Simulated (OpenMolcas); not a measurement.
**Run report: B₂ (charge +1), single-point calculation (part 1 of 2)**

- system: B₂, charge +1, multiplicity 2
- method: ROMP2/pcseg-0, ROHF (OpenMolcas 26.06)

The geometry is that of the parent species in another charge or spin state. The geometry comes from this level: GFN2-xTB.

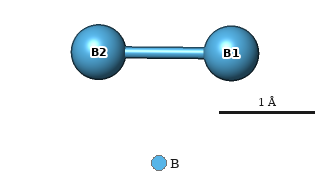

**Figure 1.** The input geometry (ball-and-stick view, seen on its broad side; atoms are numbered from 1 in the order of the input). Bond lengths as drawn: B–B 1.41 Å.

Input file
```
* B2 ROMP2
&GATEWAY
BasLib
$CurrDir
Coord
2
angstrom
B        0.000000       0.000000       0.000000
B        0.000000       0.000000       1.405120
Basis
pcseg-0
Group
NoSym
&SEWARD
&SCF
UHF
Charge
1
Spin
2
Thresholds
1e-10 1e-07 1e-07 1e-05
PrOrbitals
1 1
&RASSCF
FileOrb
$Project.UnaOrb
Spin
2
Nactel
1 0 0
Inactive
4
Ras2
1
OutOrbitals
Canonical
OrbListing
Nothing
&CASPT2
IPEA
0.0
Frozen
2
```

Launch command:
```bash
export MOLCAS_MEM=1860
pymolcas run.inp > run.log
```

What the program printed
```
--- Start Module: gateway ---

                                              &GATEWAY

                       available to each process: 1.9 GB of memory, 1 thread

 Basis Set     1 Label: B.PCSEG-0
 Basis set is read from library:.
 basistype.tbl is not found

++    Symmetry information:
      ---------------------

                    Character Table for C1

                             E
                    a        1  x, y, xy, Rz, z, xz, Ry, yz, Rx, I
--

++    Basis set information:
      ----------------------

      Basis set label: B.PCSEG-0.........

      Electronic valence basis set:
      ------------------
      Associated Effective Charge   5.000000 au
      Associated Actual Charge      5.000000 au
      Nuclear Model: Point charge

      Shell  nPrim  nBasis  Cartesian Spherical Contaminant
         s       6       3        X
         p       3       2        X
--

++    Molecular structure info:
      -------------------------

                    ************************************************
                    **** Cartesian Coordinates / bohr, angstrom ****
                    ************************************************

     Center  Label                x              y              z                     x              y              z
        1      B1               0.000000       0.000000       0.000000              0.000000       0.000000       0.000000
        2      B2               0.000000       0.000000       2.655292              0.000000       0.000000       1.405120
--

            Nuclear Potential Energy              9.41516046 au

--- Stop Module: gateway /rc=_RC_ALL_IS_WELL_ ---

--- Start Module: seward ---

                                              &SEWARD

                       available to each process: 1.9 GB of memory, 1 thread

               SEWARD will generate:
                  Multipole Moment integrals up to order  2
                  Kinetic Energy integrals
                  Nuclear Attraction integrals (point charge)
                  One-Electron Hamiltonian integrals
                  Velocity integrals
                  Orbital angular momentum around (  0.0000   0.0000   1.3276 )
                  Velocity quadrupole around (  0.0000   0.0000   1.3276 )
                  Two-Electron Repulsion integrals

                   Integrals are discarded if absolute value <: 1.00E-14
                   Integral cutoff threshold is set to       <: 1.00E-16

            Nuclear Potential Energy              9.41516046 au

      Basis set specifications :
      Symmetry species         a
      Basis functions           18

--- Stop Module: seward /rc=_RC_ALL_IS_WELL_ ---

--- Start Module: scf ---

                                                &SCF

                       available to each process: 1.9 GB of memory, 1 thread

++    Input section:
      --------------

      Header of the integral files:

      Cartesian coordinates in angstrom:
      -----------------------------------------------------
      No.  Label        X            Y            Z
      -----------------------------------------------------
       1   B1         0.00000000   0.00000000   0.00000000
       2   B2         0.00000000   0.00000000   1.40512000
      -----------------------------------------------------
      Nuclear repulsion energy =    9.41516046
--

++    Orbital specifications:
      -----------------------

      Symmetry species               1
                                     a
      Frozen orbitals                0
      Start temperature = 0.500
      End temperature   = 0.010
      Temperature Factor= 0.460
      Deleted orbitals               0
      Total number of orbitals      18
      Number of basis functions     18
--

      Molecular charge                           1.000

++    Optimization specifications:
      ----------------------------

      SCF Algorithm: Conventional USCF
      D(i)-D(i-1) density differences are used
      Number of density matrices in core                 5
      Maximum number of NDDO SCF iterations            400
      Maximum number of HF SCF iterations              400
      Threshold for SCF energy change             1.00E-10
      Threshold for density matrix                1.00E-07
      Threshold for Fock matrix                   1.00E-07
      Threshold for linear dependence             1.00E-09
      Threshold at which DIIS is turned on        1.50E-01
      Maximum depth in the DIIS procedure                5
      Maximum depth in the BFGS Hessian update          30
      Threshold at which QNR/C2DIIS is turned on  7.50E-02
      Threshold for Norm(delta) (QNR/C2DIIS)      1.00E-05
      All orbitals punched on: UHFORB
--

      Input vectors read from INPORB
      Orbital file label: *Guess orbitals

++ Convergence information
                               UHF SCF        iterations: Energy and convergence statistics

Iter     Tot. SCF        One-elec.       Two-elec.     Energy      Max Dij or  Max Fij      DNorm      TNorm      AccCon     Time
         Energy          Energy          Energy        Change      Delta Norm                                                in Sec.
   1   -46.999486415   -78.139019379    21.724372505   0.00E+00    1.21E-01*   2.11E-01*    4.71E+00   2.00E+01   None         0.
   2   -47.553005318   -78.398762025    21.430596248  -5.54E-01*   4.57E-02*   5.78E-02*    1.30E+01   1.98E+01   EDIIS        0.
   3   -48.192804964   -79.615227234    22.007261811  -6.40E-01*   4.00E-02*   4.10E-02*    1.29E+01   2.01E+01   EDIIS        0.
   4   -48.294714204   -79.473350415    21.763475752  -1.02E-01*   2.99E-02*   1.32E-02*    8.13E-01   2.00E+01   EDIIS        0.
   5   -48.368587147   -79.481697137    21.697949532  -7.39E-02*   4.45E-02*   1.89E-02*    6.18E-01   2.00E+01   EDIIS        0.
   6   -48.457258971   -79.434882897    21.562463467  -8.87E-02*   4.78E-02*   2.15E-02*    9.38E-01   1.99E+01   EDIIS        0.
   7   -48.464720535   -79.528904751    21.649023757  -7.46E-03*   1.50E-02*   5.81E-03*    5.85E-01   2.00E+01   EDIIS        0.
   8   -48.465029909   -79.531484974    21.651294607  -3.09E-04*   7.47E-03*   2.78E-03*    2.50E-01   2.00E+01   EDIIS        0.
   9   -48.465088077   -79.531673885    21.651425349  -5.82E-05*   4.25E-03*   1.58E-03*    9.99E-02   2.00E+01   EDIIS        0.
  10   -48.465101299   -79.531659368    21.651397610  -1.32E-05*   2.46E-03*   9.18E-04*    4.00E-02   2.00E+01   EDIIS        0.
  11   -48.465104943   -79.531636711    21.651371309  -3.64E-06*   1.45E-03*   5.41E-04*    1.63E-02   2.00E+01   EDIIS        0.
  12   -48.484075659   -79.531651658    21.632415541  -1.90E-02*   2.60E-02*   1.62E-02*    2.98E-01   2.00E+01   EDIIS        0.
  13   -48.552572394   -79.568601966    21.600869113  -6.85E-02*   4.44E-02*   2.22E-02*    3.46E-01   2.00E+01   EDIIS        0.
  14   -48.553234451   -79.605841859    21.637446949  -6.62E-04*   1.39E-02*   6.97E-03*    5.13E-02   2.00E+01   EDIIS        0.

       Fermi aufbau procedure completed!
      nOcc(alpha)=    5
      nOcc(beta) =    4

  15   -48.553316845   -79.608757574    21.640280270  -8.24E-05*   9.13E-04*   4.06E-03*    2.74E-02   2.00E+01   c2DIIS       0.
  16   -48.553331225   -79.609777963    21.641286279  -1.44E-05*   6.15E-04*   1.64E-04*    6.51E-03   2.00E+01   QNRc2DIIS    0.
  17   -48.553331345   -79.609758086    21.641266282  -1.20E-07*   6.18E-04*   9.05E-05*    2.08E-03   2.00E+01   QNRc2DIIS    0.
  18   -48.553331387   -79.609766773    21.641274928  -4.15E-08*   1.62E-04*   1.53E-05*    1.51E-03   2.00E+01   QNRc2DIIS    0.
  19   -48.553331389   -79.609776817    21.641284970  -2.52E-09*   1.97E-05*   3.50E-06*    4.34E-04   2.00E+01   QNRc2DIIS    0.
  20   -48.553331389   -79.609773277    21.641281429  -5.39E-11    1.75E-06    3.17E-07*    7.26E-05   2.00E+01   QNRc2DIIS    0.
  21   -48.553331389   -79.609773898    21.641282050  -5.76E-13    2.45E-07    4.22E-08     9.57E-06   2.00E+01   QNRc2DIIS    0.

       Convergence after  21 Iterations
--

 *****************************************************************************************************************************
 *                                             SCF/KS-DFT Program, Final results                                             *
 *                                                       Final Results                                                       *
 *****************************************************************************************************************************

::    Total SCF energy                                -48.5533313892
      One-electron energy                             -79.6097738980
      Two-electron energy                              21.6412820503
      Nuclear repulsion energy                          9.4151604586
      Kinetic energy (interpolated)                    49.3546505217
      Virial theorem                                    0.9837640602
      Total spin, S(S+1)                                0.7536935410
      Total spin, S                                     0.5018450684
      Max non-diagonal density matrix element           0.0000001356
      Max non-diagonal Fock matrix element              0.0000000154

      All orbitals with orbital energies smaller than  E(LUMO)+0.5 are printed

++    Molecular orbitals:
      -------------------

      Title: UHF orbitals (alpha)

      Molecular orbitals for symmetry species 1: a

          Orbital            1         2         3         4         5         6         7         8         9        10
          Energy           -8.0514   -8.0488   -1.1295   -0.6932   -0.6479   -0.3405   -0.3386   -0.1575   -0.0988    0.1023
          Occ. No.          1.0000    1.0000    1.0000    1.0000    1.0000    0.0000    0.0000    0.0000    0.0000    0.0000

          Orbital           11
          Energy            0.1584
          Occ. No.          0.0000

--

      All orbitals with orbital energies smaller than  E(LUMO)+0.5 are printed

++    Molecular orbitals:
      -------------------

      Title: UHF orbitals (beta)

      Molecular orbitals for symmetry species 1: a

          Orbital            1         2         3         4         5         6         7         8         9        10
          Energy           -8.0417   -8.0395   -1.0676   -0.6077   -0.3269   -0.3218   -0.2903   -0.0872   -0.0627    0.1217
          Occ. No.          1.0000    1.0000    1.0000    1.0000    0.0000    0.0000    0.0000    0.0000    0.0000    0.0000

          Orbital           11
          Energy            0.1649
          Occ. No.          0.0000

--

++    Molecular charges:
      ------------------

      Mulliken charges per centre and basis function type
      ---------------------------------------------------

                            B1                      B2
                     alpha        beta       alpha        beta
      1s           1.8123      1.7447      1.8123      1.7447
      2px          0.0010      0.0000      0.0010      0.0000
      2pz          0.1877      0.2553      0.1877      0.2553
      2py          0.4990      0.0000      0.4990      0.0000
      Total        2.5000      2.0000      2.5000      2.0000
      Total              4.5000                  4.5000

      Charge            0.5000                  0.5000

      Total electronic charge=    9.000000

      Total            charge=    1.000000
--

++    Molecular orbitals:
      -------------------

      Title: Natural orbitals

      Molecular orbitals for symmetry species 1: a

          Orbital            1         2         3         4         5         6         7         8         9        10
          Energy           -8.0457   -8.0399   -0.6318   -1.0989   -0.4871   -0.1879    0.2776    0.1839    0.7362   -0.3312
          Occ. No.          2.0000    2.0000    1.9994    1.9988    1.0000    0.0012    0.0006    0.0000    0.0000    0.0000

          Orbital           11        12        13        14        15        16        17        18
          Energy           -0.1073    0.0755   -0.0930    0.2140    0.3385    0.3476    0.4555    0.4596
          Occ. No.          0.0000    0.0000    0.0000    0.0000    0.0000    0.0000    0.0000    0.0000

--

++    Molecular properties:
      ---------------------

      Charge (e):
                      =    1.0000
      Dipole Moment (debye):
      Origin of the operator (angstrom)=    0.0000    0.0000    0.7026
                   X=  7.8784E-16               Y= -8.9338E-16               Z=  4.5347E-10           Total=  4.5347E-10
      Center of Charge (angstrom)
                     X=    0.00000000               Y=   -0.00000000               Z=    0.70256000
      Quadrupole Moment (debye*angstrom):
      Origin of the operator (angstrom)=    0.0000    0.0000    0.7026
                  XX= -8.0446E+00              XY=  1.2146E-01              XZ=  6.4023E-16              YY= -1.0729E+01
                  YZ= -1.0419E-15              ZZ= -8.3597E+00
      In traceless form (debye*angstrom)
                  XX=  1.4999E+00              XY=  1.8218E-01              XZ=  9.6034E-16              YY= -2.5271E+00
                  YZ= -1.5629E-15              ZZ=  1.0272E+00
--

--- Stop Module: scf /rc=_RC_ALL_IS_WELL_ ---

--- Start Module: rasscf ---

                                              &RASSCF

                       available to each process: 1.9 GB of memory, 1 thread

      Header of the ONEINT file:
      --------------------------

      OrdInt status: non-squared

      Cartesian coordinates in angstrom:
      -----------------------------------------------------
      No.  Label        X            Y            Z
      -----------------------------------------------------
       1   B1         0.00000000   0.00000000   0.00000000
       2   B2         0.00000000   0.00000000   1.40512000
      -----------------------------------------------------
      Nuclear repulsion energy =    9.41516046

++    Wave function specifications:
      -----------------------------

      Number of closed shell electrons           8
      Number of electrons in active shells       1
      Max number of holes in RAS1 space          0
      Max nr of electrons in RAS3 space          0
      Number of inactive orbitals                4
      Number of active orbitals                  1
      Number of secondary orbitals              13
      Spin quantum number                      0.5
      State symmetry                             1
--

++    Orbital specifications:
      -----------------------
```

Timing: the OpenMolcas run behind this (2 atoms in its input) took 3.3 s of wall time on one thread of AMD EPYC 7R13 (Zen 3). The host was shared with other jobs, which can slow a run.
